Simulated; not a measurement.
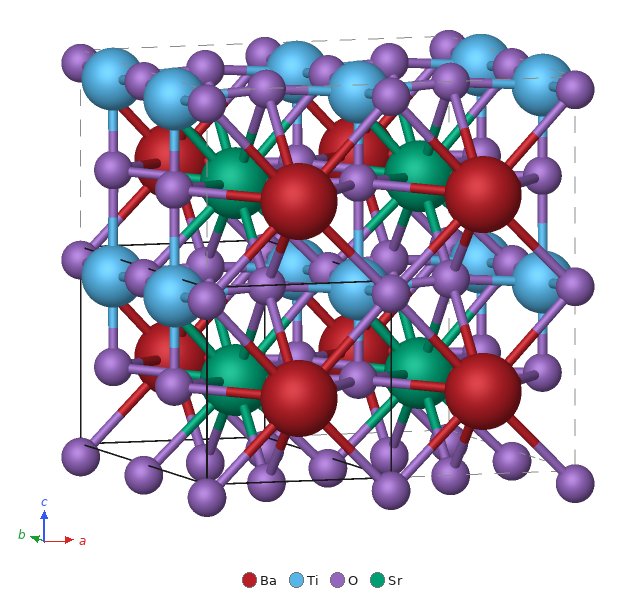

Shown here is a ball-and-stick view of the crystal, taken slightly off an axis. The structure is repeated 2×1×2 times; solid lines mark one simulation cell.

Input for the calculation:
```yaml
crystal:
  lattice:
    - [3.9395392433, 0.0, 0.0]
    - [0.0, 7.8762083583, 0.0]
    - [0.0, 0.0, 4.0104136732]
  atoms:
    - { symbol: Ba, position: [0.5, 0.0, 0.4194112891] }
    - { symbol: Ti, position: [0.0, 0.7449412103, 0.904899562] }
    - { symbol: O, position: [0.5, 0.7424171547, 0.937565648] }
    - { symbol: O, position: [0.0, 0.0, 0.9333684245] }
    - { symbol: O, position: [0.0, 0.7409048164, 0.4444131873] }
    - { symbol: Sr, position: [0.5, 0.5, 0.4095729023] }
    - { symbol: Ti, position: [0.0, 0.2550587897, 0.904899562] }
    - { symbol: O, position: [0.5, 0.2575828453, 0.937565648] }
    - { symbol: O, position: [0.0, 0.5, 0.9438966096] }
    - { symbol: O, position: [0.0, 0.2590951836, 0.4444131873] }
kpoints:
  mp_grid: { grid: [6, 4, 6] }
  band_path:
    path:
      - [0.0, 0.0, 0.0]
      - [0.5, 0.0, 0.0]
      - [0.5, 0.5, 0.0]
      - [0.0, 0.5, 0.0]
      - [0.0, 0.0, 0.5]
      - [0.5, 0.0, 0.5]
      - [0.5, 0.5, 0.5]
      - [0.0, 0.5, 0.5]
    npoints: 1
hamiltonian:
  xc: pbe
scf:
  occupations: { method: fixed }
  n_extra_bands: 12
magnetization:
  noncollinear: true
  spin_orbit: true
output:
  forces: true
  stress: true
  eigenvalues: true
```

All computed values are from DFT, PBE with spin-orbit coupling, plane waves, PAW. Settings: plane waves to 420 eV, a 6×4×6 k-point grid, no moments seeded, so the run stays non-magnetic, spinor wavefunctions.

### How large a gap does the method give, if there is one?

A semiconductor at this level, with a gap of 1.89 eV, indirect; the smallest direct gap is 2.25 eV.

### What is the computed pressure?

The computed pressure is 3.6 GPa (compressed: it would expand).

Its origin is a structure type filled with these elements by a generator (whether the compound takes this form wasn't checked). Earlier steps of the study may have refined or changed the cell and positions. An electronic-structure calculation with the program was run on it.

The run behind this (10 atoms in its input) took 15 s (wall time) on one NVIDIA H100 GPU, with 2 threads of AMD EPYC 7R13 (Zen 3). The host was shared, so the time is rough. The program was a development build.
